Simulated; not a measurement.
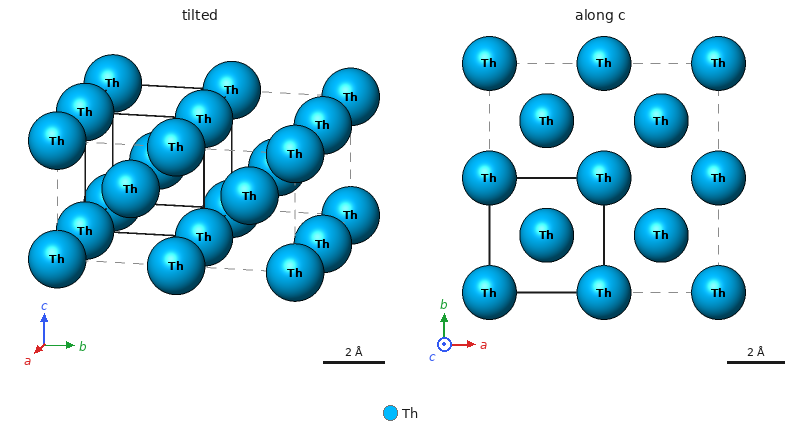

Spheres-only representation of a periodic structure, projected slightly off an axis and along the c axis. The solid box is one conventional unit cell, and 2×2×1 cells are shown. Cell: a = 4.037 Å, b = 4.037 Å, c = 4.037 Å, α = 90.00°, β = 90.00°, γ = 90.00°.

The element is thorium. It belongs to space group Im-3m (No. 229) and has a body-centred cubic lattice. Prototype: body-centred cubic (W type). The cell holds two atoms. Around each Th lie eight Th in a cubic arrangement at about 3.5 Å.

The starting point was a structure listed in the Materials Project. Earlier steps of the study may have refined or changed the cell and positions. The program was used for an electronic-structure calculation on it.

The run behind this needed 42 s of wall time on one thread (processor not recorded). The program was a development build.
